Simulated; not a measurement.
# Lattice dynamics of BiSb (model cell, started as wurtzite)

How does BiSb (model cell, started as wurtzite) vibrate, and is this structure a minimum?

Main program and level: unnamed code; DFT PBEsol, scalar-relativistic, plane waves, PAW.

The structure was built from a prototype and need not be the compound's stable phase.

**1. Set-up**

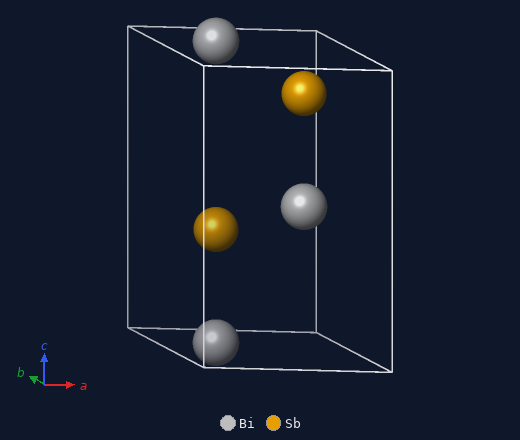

The cell as given, slightly off an axis (bismuth light grey, antimony orange). Some periodic images of atoms are drawn too.

**2. Relaxation, k-mesh 9×9×4, smearing width 0.01 eV**

The cell and atoms are relaxed, since residual forces and stress would shift the frequencies.

Input file input.yaml:

```yaml
crystal:
  lattice:
    - [5.03484, 0.0, 0.0]
    - [-2.51742, 4.3603, 0.0]
    - [0.0, 0.0, 8.2219]
  atoms:
    - { symbol: Bi, position: [0.333333, 0.666667, 0.0] }
    - { symbol: Bi, position: [0.666667, 0.333333, 0.5] }
    - { symbol: Sb, position: [0.333333, 0.666667, 0.375] }
    - { symbol: Sb, position: [0.666667, 0.333333, 0.875] }
kpoints:
  mp_grid: { grid: [9, 9, 4] }
hamiltonian:
  xc: pbesol
scf:
  occupations: { method: gaussian, width: 0.01 }
output:
  forces: true
  stress: true
  eigenvalues: true
  write_density: true
  write_potential: true
  elf: true
  volumetric_format: npy
relax:
  adjacent_minimum: "off"
  f_tol: 0.005
  max_steps: 80
  cell: { stress_tol: 0.05 }
```

Command:

```bash
$ dft run input.yaml --threads 4 --pin off --max-ram 7168MiB --backend cpu --events-out ev --progress --plain --runs-dir out
```

Numbers of over 12 decimals in the logs are rounded to 6 here.

The program printed:

```text
Warning: the atoms were moved onto the symmetric positions of the space group found under crystal.symmetry.tolerance 1.0e-5 (fractional; no operation is sought that the atoms, as they stand in a round, miss by more than twice it, and no atom is moved by as much as it), and the run uses the moved positions. Before a round's move an operation carried an atom to 5.03e-6 Å from where it should land, the largest such dist [...]
Engine: dft, aarch64-unknown-linux-gnu
Pseudopotentials: kind: paw
Pseudopotential: Bi, paw, valence charge 15, recommended cutoff 420 eV (normal), Bi.paw
Pseudopotential: Sb, paw, valence charge 15, recommended cutoff 420 eV (normal), Sb.paw
Functional definition: PBEsol
  exchange = pbesol_x
  correlation = pbesol_c
Crystal: 4 atoms, lattice volume = 180.499 Å³
Basis set: ecut = 420 eV, 3513 PW (Γ), exchange–correlation on 72×72×120 points (8 copies of the dense FFT grid, shifted against one another)
Bands: 36, of which v1, the nominal top of the filled ones, is band 30 counted from 1 (29 counted from 0)
Symmetry: 12 space group operations
Space group: P63mc (ITA 186), of the structure as read, at distance tolerance 5.7e-5 Å
k-points: 36 of 324 (time reversal used)
Non-local potential: Bi, projectors of the file, l = 0: 2, l = 1: 2, l = 2: 2, l = 3: 2
Non-local potential: Sb, projectors of the file, l = 0: 2, l = 1: 2, l = 2: 2, l = 3: 2
PAW form: soft (Blöchl's): semilocal exchange-correlation on the pseudo side does not see the compensation charge
PAW frozen core: Bi, regenerated for the run's functional, and the local potential with it (the file was generated under x = pbe(κ = 0.804, μ = 0.219515), c = pbe(β = 0.066725))
PAW frozen core: Sb, regenerated for the run's functional, and the local potential with it (the file was generated under x = pbe(κ = 0.804, μ = 0.219515), c = pbe(β = 0.066725))
PAW one-centre angular grid: Bi, 590 points (default); XC on 64 Gauss nodes
PAW one-centre angular grid: Sb, 590 points (default); XC on 64 Gauss nodes
Initial density: superposition of atomic densities (neutral atoms: chi_scale 0, normalization atom), corrected by the library's trained network
Initial wavefunctions: pseudopotential atomic-orbital guess
Functional: x = pbesol(κ = 0.804, μ = 0.123457), c = pbesol(β = 0.046)
SCF iter   1: F=—  HF=-37299.235341 eV  |F-HF|=—  |Δ(HF+E_count)|=         —  Δρ=1.67e-3  dr2=3.10e-3  ethr=1.77e-3  ⟨swp⟩=7.1  Hψ=5519  notcnv=0
preconditioner: auto → Resta (q_TF=auto, 2.271 Å⁻¹)  ε∞=3.8  [insulator: Δε(μ)=0.217 eV  Ē_g=7.405 eV  σ=0.010 eV  W_gap=1.00  n_scr=34 (ndim 8)  ℏωp=12.4 eV  f_vac=0.144  D(μ)=0.00/eV (n_scr^D=0)  ε∞_Penn≈3.8]
SCF iter   2: F=—  HF=-37299.232694 eV  |F-HF|=—  |Δ(HF+E_count)|=   2.65e-3  Δρ=1.03e-3  dr2=1.22e-3  ethr=5.16e-6  ⟨swp⟩=2.3  Hψ=2475  notcnv=0  defer=64
SCF iter   3: F=—  HF=-37299.232961 eV  |F-HF|=—  |Δ(HF+E_count)|=   2.68e-4  Δρ=4.58e-4  dr2=2.71e-4  ethr=2.03e-6  ⟨swp⟩=2.0  Hψ=2464  notcnv=0  defer=64
SCF iter   4: F=—  HF=-37299.232837 eV  |F-HF|=—  |Δ(HF+E_count)|=   1.25e-4  Δρ=1.63e-4  dr2=4.40e-5  ethr=4.51e-7  ⟨swp⟩=2.0  Hψ=2148  notcnv=0  defer=64
SCF iter   5: F=—  HF=-37299.232776 eV  |F-HF|=—  |Δ(HF+E_count)|=   6.13e-5  Δρ=2.23e-5  dr2=1.49e-6  ethr=7.33e-8  ⟨swp⟩=2.0  Hψ=2312  notcnv=0  defer=64
SCF iter   6: F=—  HF=-37299.232776 eV  |F-HF|=—  |Δ(HF+E_count)|=   7.42e-7  Δρ=8.51e-6  dr2=2.71e-7  ethr=2.49e-9  ⟨swp⟩=2.0  Hψ=1952  notcnv=0  defer=64
SCF iter   7: F=-37299.232777 eV  HF=-37299.232776 eV  |F-HF|=5.98e-9  |Δ(HF+E_count)|=   2.39e-7  Δρ=4.15e-6  dr2=2.64e-8  ethr=1.67e-10  ⟨swp⟩=14.2  Hψ=9929  notcnv=0
SCF 1 converged in 7 iterations: F = -37299.232777 eV  dr2 = 2.64e-8
  greatest PAW one-centre occupation: 0.996 electrons in one spin orbital (limit 2), on the Sb atom at site 2 (counted from 0), in its partial waves of l = 2
relax step   1: F+E_penalty+E_count = -37299.23277650 eV  Δ(F+E_penalty+E_count) = +0.000e0 eV  max|allowed force component| = 9.736e-2 eV/Å  Δτ_max = 0.0000 Å  P = -1.389 GPa  Ω = 180.499 Å³  (7 SCF iters, dr2 threshold 1.00e-7 eV, accepted)
Crystal: 4 atoms, lattice volume = 169.876 Å³
Basis set: ecut = 420 eV, 3357 PW (Γ), exchange–correlation on 72×72×120 points (8 copies of the dense FFT grid, shifted against one another)
Initial density: handed on by an earlier stage of this run
Initial wavefunctions: those handed on with the density
iter 1 solved again at ethr=4.98e-6 eV; its pass at ethr=3.10e-3 eV (dr2=2.99e-3 eV) is discarded
SCF iter   1: F=—  HF=-37299.275651 eV  |F-HF|=—  |Δ(HF+E_count)|=         —  Δρ=1.03e-3  dr2=2.41e-3  ethr=4.98e-6  ⟨swp⟩=3.0  Hψ=8126  notcnv=0
preconditioner: auto → LDOS  [metal: Δε(μ)=0.008 eV  Ē_g=7.640 eV  σ=0.010 eV  W_gap=0.41  n_scr=34 (ndim 8)  ℏωp=12.7 eV  f_vac=0.120  D(μ)=2.49/eV (n_scr^D=10)  β→1.0]
SCF iter   2: F=—  HF=-37299.275282 eV  |F-HF|=—  |Δ(HF+E_count)|=   3.69e-4  Δρ=4.57e-4  dr2=4.91e-4  ethr=4.02e-6  ⟨swp⟩=2.2  Hψ=2247  notcnv=0
SCF iter   3: F=—  HF=-37299.275221 eV  |F-HF|=—  |Δ(HF+E_count)|=   6.08e-5  Δρ=2.98e-4  dr2=2.08e-4  ethr=8.18e-7  ⟨swp⟩=2.0  Hψ=2591  notcnv=0
SCF iter   4: F=—  HF=-37299.275105 eV  |F-HF|=—  |Δ(HF+E_count)|=   1.16e-4  Δρ=8.55e-5  dr2=1.98e-5  ethr=3.46e-7  ⟨swp⟩=2.6  Hψ=2429  notcnv=0
SCF iter   5: F=—  HF=-37299.275101 eV  |F-HF|=—  |Δ(HF+E_count)|=   4.26e-6  Δρ=1.97e-5  dr2=9.39e-7  ethr=3.29e-8  ⟨swp⟩=2.0  Hψ=2015  notcnv=0
SCF iter   6: F=-37299.275101 eV  HF=-37299.275101 eV  |F-HF|=2.12e-8  |Δ(HF+E_count)|=   1.39e-7  Δρ=4.87e-6  dr2=4.97e-8  ethr=6.67e-10  ⟨swp⟩=12.0  Hψ=10659  notcnv=0
SCF 2 converged in 6 iterations: F = -37299.275101 eV  dr2 = 4.97e-8
relax step   2: F+E_penalty+E_count = -37299.27510097 eV  Δ(F+E_penalty+E_count) = -4.232e-2 eV  max|allowed force component| = 7.977e-2 eV/Å  Δτ_max = 0.0014 Å  P = +0.666 GPa  Ω = 169.876 Å³  energy of the carried Pulay correction = +1.393e-3 eV  (6 SCF iters, dr2 threshold 4.00e-7 eV, accepted)
Crystal: 4 atoms, lattice volume = 171.536 Å³
Basis set: ecut = 420 eV, 3369 PW (Γ), exchange–correlation on 72×72×120 points (8 copies of the dense FFT grid, shifted against one another)
iter 1 solved again at ethr=5.52e-7 eV; its pass at ethr=3.10e-3 eV (dr2=3.31e-4 eV) is discarded
SCF iter   1: F=—  HF=-37299.299228 eV  |F-HF|=—  |Δ(HF+E_count)|=         —  Δρ=4.75e-4  dr2=2.47e-4  ethr=5.52e-7  ⟨swp⟩=3.1  Hψ=8660  notcnv=0
preconditioner: auto → LDOS  [metal: Δε(μ)=0.006 eV  Ē_g=7.599 eV  σ=0.010 eV  W_gap=0.32  n_scr=34 (ndim 8)  ℏωp=12.7 eV  f_vac=0.127  D(μ)=2.62/eV (n_scr^D=22)  β→1.0]
SCF iter   2: F=—  HF=-37299.299292 eV  |F-HF|=—  |Δ(HF+E_count)|=   6.45e-5  Δρ=1.49e-4  dr2=6.14e-5  ethr=4.11e-7  ⟨swp⟩=2.0  Hψ=2442  notcnv=0
SCF iter   3: F=—  HF=-37299.299283 eV  |F-HF|=—  |Δ(HF+E_count)|=   9.14e-6  Δρ=1.02e-4  dr2=2.23e-5  ethr=1.02e-7  ⟨swp⟩=2.0  Hψ=2377  notcnv=0
SCF iter   4: F=—  HF=-37299.299277 eV  |F-HF|=—  |Δ(HF+E_count)|=   5.81e-6  Δρ=3.47e-5  dr2=2.84e-6  ethr=3.71e-8  ⟨swp⟩=2.9  Hψ=2442  notcnv=0
SCF iter   5: F=-37299.299277 eV  HF=-37299.299277 eV  |F-HF|=1.02e-7  |Δ(HF+E_count)|=   5.88e-7  Δρ=8.46e-6  dr2=1.54e-7  ethr=6.67e-10  ⟨swp⟩=8.4  Hψ=9852  notcnv=0
SCF 3 converged in 5 iterations: F = -37299.299277 eV  dr2 = 1.54e-7
relax step   3: F+E_penalty+E_count = -37299.29927652 eV  Δ(F+E_penalty+E_count) = -2.418e-2 eV  max|allowed force component| = 1.095e-2 eV/Å  Δτ_max = 0.0251 Å  P = +0.244 GPa  Ω = 171.536 Å³  energy of the carried Pulay correction = +1.170e-3 eV  (5 SCF iters, dr2 threshold 4.00e-7 eV, accepted)
[... from here on, the SCF cycles and remarks between the steps are left out ...]
relax step   4: F+E_penalty+E_count = -37299.38058248 eV  Δ(F+E_penalty+E_count) = -8.131e-2 eV  max|allowed force component| = 9.159e-2 eV/Å  Δτ_max = 0.0697 Å  P = -0.294 GPa  Ω = 172.136 Å³  energy of the carried Pulay correction = +1.090e-3 eV  (5 SCF iters, dr2 threshold 4.00e-7 eV, accepted)
relax step   5: F+E_penalty+E_count = -37299.45654318 eV  Δ(F+E_penalty+E_count) = -7.596e-2 eV  max|allowed force component| = 1.980e-1 eV/Å  Δτ_max = 0.0725 Å  P = -0.547 GPa  Ω = 169.506 Å³  energy of the carried Pulay correction = +1.443e-3 eV  (5 SCF iters, dr2 threshold 4.00e-7 eV, accepted)
relax step   6: F+E_penalty+E_count = -37299.52803550 eV  Δ(F+E_penalty+E_count) = -7.149e-2 eV  max|allowed force component| = 1.700e-1 eV/Å  Δτ_max = 0.1011 Å  P = -0.041 GPa  Ω = 161.873 Å³  energy of the carried Pulay correction = +2.500e-3 eV  (6 SCF iters, dr2 threshold 4.00e-7 eV, accepted)
relax step   7: F+E_penalty+E_count = -37299.22163625 eV  Δ(F+E_penalty+E_count) = +3.064e-1 eV  max|allowed force component| = 1.972e-1 eV/Å  Δτ_max = 0.1526 Å  P = +2.505 GPa  Ω = 150.299 Å³  energy of the carried Pulay correction = +4.196e-3 eV  (7 SCF iters, dr2 threshold 4.00e-7 eV, rejected (line search))
relax step   8: F+E_penalty+E_count = -37299.53749632 eV  Δ(F+E_penalty+E_count) = -9.461e-3 eV  max|allowed force component| = 5.592e-2 eV/Å  Δτ_max = 0.0547 Å  P = -0.140 GPa  Ω = 159.909 Å³  energy of the carried Pulay correction = +2.780e-3 eV  (9 SCF iters, accepted)
relax step   9: F+E_penalty+E_count = -37299.53889611 eV  Δ(F+E_penalty+E_count) = -1.400e-3 eV  max|allowed force component| = 3.471e-3 eV/Å  Δτ_max = 0.0013 Å  P = +0.011 GPa  Ω = 159.228 Å³  energy of the carried Pulay correction = +2.878e-3 eV  (4 SCF iters, dr2 threshold 4.00e-7 eV, accepted)
relax step  10: F+E_penalty+E_count = -37299.53900559 eV  Δ(F+E_penalty+E_count) = -1.095e-4 eV  max|allowed force component| = 2.192e-3 eV/Å  Δτ_max = 0.0052 Å  P = +0.030 GPa  Ω = 159.369 Å³  energy of the carried Pulay correction = +2.857e-3 eV  (4 SCF iters, dr2 threshold 4.13e-8 eV, accepted)
Basis set: ecut = 420 eV, 3087 PW (Γ), exchange–correlation on 72×72×90 points (8 copies of the dense FFT grid, shifted against one another)
Initial wavefunctions: pseudopotential atomic-orbital guess (no wavefunctions were taken with the density)
iter 1 solved again at ethr=2.41e-7 eV; its pass at ethr=3.10e-3 eV (dr2=1.44e-4 eV) is discarded
SCF iter   1: F=—  HF=-37299.534341 eV  |F-HF|=—  |Δ(HF+E_count)|=         —  Δρ=3.46e-4  dr2=9.19e-6  ethr=2.41e-7  ⟨swp⟩=3.1  Hψ=9381  notcnv=0
preconditioner: auto → LDOS  [insulator: Δε(μ)=0.011 eV  Ē_g=7.757 eV  σ=0.010 eV  W_gap=0.50  n_scr=22 (ndim 8)  ℏωp=13.2 eV  f_vac=0.136  D(μ)=1.90/eV (n_scr^D=8)  ε∞_Penn≈3.9  β→1.0]
SCF iter   2: F=—  HF=-37299.537877 eV  |F-HF|=—  |Δ(HF+E_count)|=   3.54e-3  Δρ=2.16e-5  dr2=1.81e-6  ethr=1.53e-8  ⟨swp⟩=2.9  Hψ=2365  notcnv=0
SCF iter   3: F=—  HF=-37299.537872 eV  |F-HF|=—  |Δ(HF+E_count)|=   4.64e-6  Δρ=1.07e-5  dr2=3.48e-7  ethr=3.01e-9  ⟨swp⟩=2.0  Hψ=2018  notcnv=0
SCF iter   4: F=—  HF=-37299.537874 eV  |F-HF|=—  |Δ(HF+E_count)|=   1.46e-6  Δρ=6.28e-6  dr2=1.19e-7  ethr=5.80e-10  ⟨swp⟩=2.0  Hψ=2019  notcnv=0
SCF iter   5: F=—  HF=-37299.537874 eV  |F-HF|=—  |Δ(HF+E_count)|=   1.83e-8  Δρ=1.16e-6  dr2=3.95e-9  ethr=1.98e-10  ⟨swp⟩=2.0  Hψ=2019  notcnv=0
SCF iter   6: F=—  HF=-37299.537874 eV  |F-HF|=—  |Δ(HF+E_count)|=   3.43e-9  Δρ=4.24e-7  dr2=3.13e-10  ethr=6.59e-12  ⟨swp⟩=2.0  Hψ=2065  notcnv=0
SCF iter   7: F=-37299.537874 eV  HF=-37299.537874 eV  |F-HF|=2.18e-11  |Δ(HF+E_count)|=  2.98e-10  Δρ=1.30e-7  dr2=3.50e-11  ethr=1.00e-12  ⟨swp⟩=7.2  Hψ=7187  notcnv=0
SCF 11 converged in 7 iterations: F = -37299.537874 eV  dr2 = 3.50e-11
relax step  11: F+E_penalty+E_count = -37299.53787387 eV  Δ(F+E_penalty+E_count) = +1.132e-3 eV  max|allowed force component| = 2.316e-3 eV/Å  Δτ_max = 0.0000 Å  P = +0.022 GPa  Ω = 159.369 Å³  stress off target by 3.55e-2 GPa  SCF on the basis re-selected at this cell (its energy is not comparable with the rows above)  (7 SCF iters)
basis re-selected at this cell: Δ(F+E_penalty+E_count) = +1.132e-3 eV, ΔP = -0.008 GPa vs the last step (what re-selecting the basis moved, of the pressure what is left beyond the Pulay correction that the steps carried, after the strain that the cell walked since its last selection, with what the two solves' SCF thresholds leave and, on support functions, any second-order correction that the steps lacked; it is no measure of the basis error at this ecutwfc). The dense FFT grid was sized anew with the basis: this SCF ran on 36×36×45 points, the steps before it on 36×36×60, so part of this shift can come from that change (see relax.cell in the input reference). [rest of the remark cut]
SCF converged after 7 iterations
Free energy (F): -37299.537874 eV
Harris-Foulkes:  -37299.537874 eV  (|F-HF|=2.18e-11)
Internal energy: -37299.537787 eV  (E = F + TS)
E sigma→0 (E₀):  -37299.537830 eV
Entropy (-TS):   -0.000087 eV (-0.022 meV/atom)
Fermi energy:    7.483118 eV
--- Per-component energies (eV) ---
  E_band       = -707.011718
  E_kinetic    = 1019.351562
  E_local      = -7416.772798  (includes V_loc(G=0)·N_el)
  E_nonlocal   = 1851.203615
  E_hartree    = 2940.358628
  E_xc         = -574.648148
  E_vxc        = -480.241163  (∫ρ·V_xc dr)
  E_paw        = -30017.349692  (= ΣΔE_a)
  E_vpaw       = -1561.269417  (= ΣTr[D̂ρ^β])
  E_aug_tail   = -0.000926  (compensation charges beyond the density's cutoff)
  E_ewald      = -5102.523247
  E_core_change = 0.843218  (= ΣΔE_core)
  E_smearing   = -0.000087  (= −TS)
  E_closure    = -0.000000  (closes the sum)
  Σ components = -37299.537874   (vs F -37299.537874, Δ=0.00e0)
--- Forces (eV/Å), atoms counted from 1 ---
  atom   1  Bi    -0.00000000    -0.00000000    -0.00231611
  atom   2  Bi    -0.00000000     0.00000000    -0.00231611
  atom   3  Sb     0.00000000    -0.00000000     0.00231654
  atom   4  Sb    -0.00000000     0.00000000     0.00231654
  max |Σ_I F_I| component: 8.43e-7 eV/Å
--- Stress (GPa, compression-positive) ---
        0.035473       0.000000      -0.000000
        0.000000       0.035473       0.000000
       -0.000000       0.000000      -0.006004
  P = ⅓ Tr σ = 0.0216 GPa (0.216 kbar)
--- Band table (eV; the first three rows and the last of 36) ---
  k-point 0: bands = [... 26 lower, 4.0155, 5.7057, 5.7057, 5.7288, 7.4859, 7.4859, 9.5617, 9.5617, ... 2 higher]
  k-point 1: bands = [... 26 lower, 4.2000, 5.3557, 5.3557, 6.5066, 7.7309, 7.7309, 8.4767, 9.1146, ... 2 higher]
  k-point 2: bands = [... 26 lower, 4.7068, 4.7068, 5.4007, 5.4007, 8.3366, 8.3366, 8.3366, 8.3366, ... 2 higher]
  k-point 35: bands = [... 26 lower, 5.9534, 5.9534, 7.0864, 7.0864, 7.9623, 7.9623, 8.2634, 8.2634, ... 2 higher]
--- Relaxed structure (10 steps of the walk, 9 accepted, 1 SCFs on fresh bases) ---
  F+E_penalty+E_count = -37299.53787387 eV   max|allowed force component| = 2.316e-3 eV/Å   (the final SCF, on the basis selected at the relaxed cell)
  cell:  # Å, volume = 159.3688 Å³
    - [5.290201, 0.0, 0]
    - [-2.645100, 4.581448, 0]
    - [0, 0, 6.575495]
  atoms:
    - { symbol: Bi, position: [0.333333, 0.666667, -0.038640] }
    - { symbol: Bi, position: [0.666667, 0.333333, 0.461360] }
    - { symbol: Sb, position: [0.333333, 0.666667, 0.413640] }
    - { symbol: Sb, position: [0.666667, 0.333333, 0.913640] }
```

Wall time 55 s (4 threads of Arm Neoverse V2, shared host); peak memory 0.62 GiB; 3.6 min of CPU time.

Step by step:

```
step  energy less that of the first step (eV)  largest force component (eV/Å)  pressure (GPa)  volume (Å³)
   1                                   0.0000                          0.0974           -1.39       180.50
   2                                  -0.0423                          0.0798            0.67       169.88
   3                                  -0.0665                          0.0109            0.24       171.54
   4                                  -0.1478                          0.0916           -0.29       172.14
   5                                  -0.2238                          0.1980           -0.55       169.51
   6                                  -0.2953                          0.1700           -0.04       161.87
   7                                   0.0111                          0.1972            2.50       150.30
   8                                  -0.3047                          0.0559           -0.14       159.91
   9                                  -0.3061                          0.0035            0.01       159.23
  10                                  -0.3062                          0.0022            0.03       159.37
 11*                                  -0.3051                          0.0023            0.02       159.37
```

Relaxation steps marked * repeat the geometry before them on a plane-wave basis chosen anew for their cell, so energy and pressure can jump there. Relaxation step 7 was tried and not accepted.

The run keeps the 12 symmetry operations that it works with, so distortions that break them were not tested.

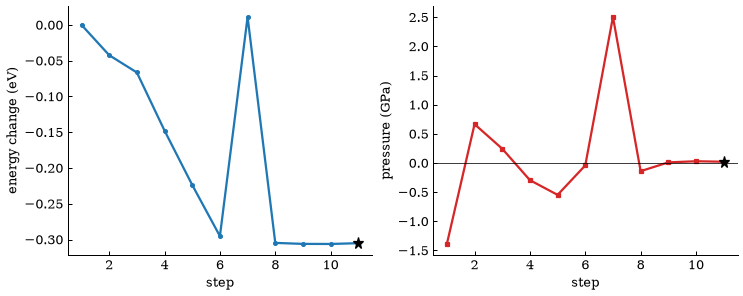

Energy and pressure along the relaxation. Stars mark steps on a basis chosen anew.

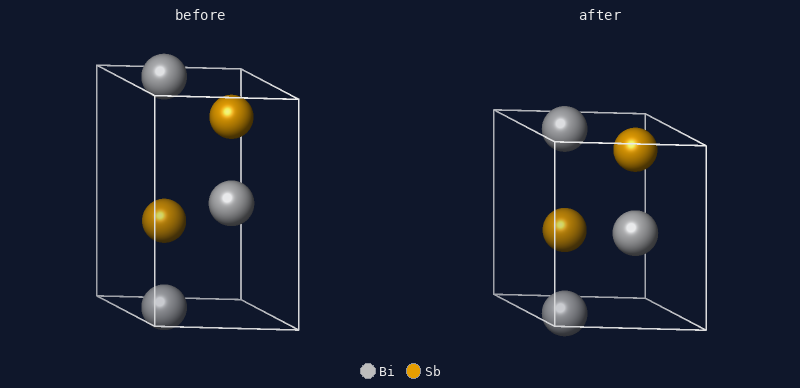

Before and after, at one scale.

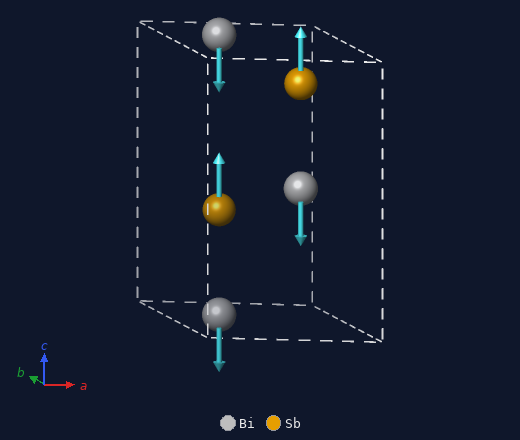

Displacements in the relaxation, exaggerated, measured against the changing cell; the longest in the cell stands for 0.25 Å. Some periodic images of atoms are drawn too.

```
     cell as run  before  after   change
           a (Å)   5.035  5.290   +5.1 %
           b (Å)   5.035  5.290   +5.1 %
           c (Å)   8.222  6.575  -20.0 %
volume (Å³/atom)   45.12  39.84  -11.7 %
```

The atoms that moved most (Å, as changes of fractional coordinates times the final cell):

```
atom     dx     dy      dz  length
 Sb4  0.000  0.000   0.254   0.254
 Bi1  0.000  0.000  -0.254   0.254
 Bi2  0.000  0.000  -0.254   0.254
 Sb3  0.000  0.000   0.254   0.254
```

The relaxed structure:

```xyz
4
Lattice="5.2902 0.0000 0.0000 -2.6451 4.5814 0.0000 0.0000 0.0000 6.5755" Properties=species:S:1:pos:R:3 pbc="T T T"
Bi    0.0000    3.0543   -0.2541
Bi    2.6451    1.5271    3.0337
Sb    0.0000    3.0543    2.7199
Sb    2.6451    1.5271    6.0076
```

This step gave:

| Property | Result |
| --- | --- |
| pressure | 0.02165 GPa |
| volume per atom | 39.84 Å³ |
| gap on the k-mesh | 0 eV |

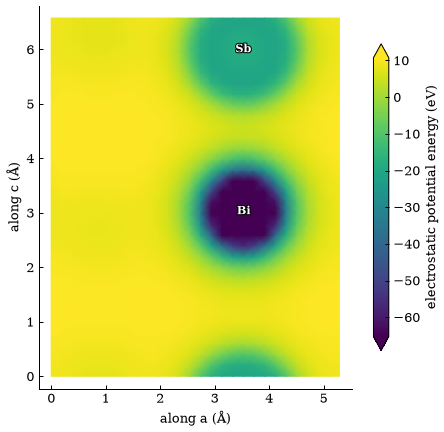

Electrostatic potential energy in the ac plane at fractional y = 0.333, with atoms of Bi and Sb within 0.2 Å of it. With pseudopotentials it is smooth inside the atoms' cores, unlike the true potential.

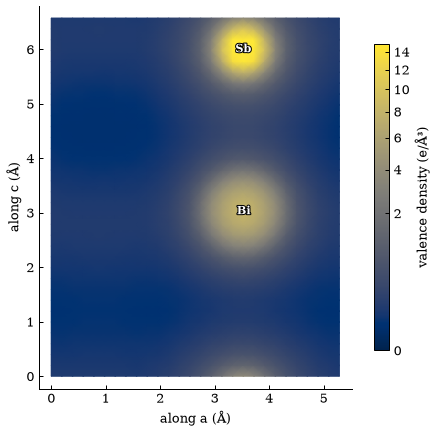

Valence density in the ac plane at fractional y = 0.333, with atoms of Bi and Sb within 0.2 Å of it. It is the smooth field of the valence electrons, not physical close to the nuclei. The colour scale is stretched toward low values.

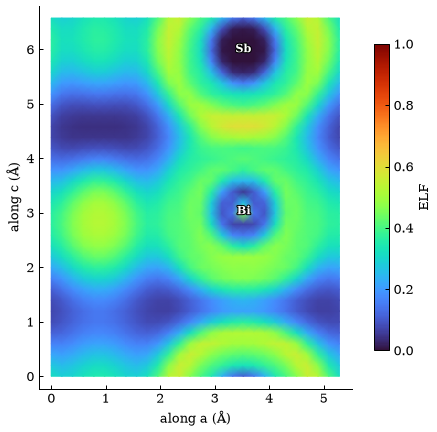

ELF in the ac plane at fractional y = 0.333, with atoms of Bi and Sb within 0.2 Å of it. It is the smooth field of the valence electrons, not physical close to the nuclei.

In this step the volume went from 45.12 to 39.84 Å³/atom.

(Continued in part 2 of 3.)

[Logs are printed without paths, hosts, clocks, repeated set-up lines and the standing remarks that a program may print on its own settings, such as how far it seeks lower states.]

[Hosts, paths, dates, database ids (printed as entryN), source tags and the programs' standing remarks are cut or masked in the printed files.]
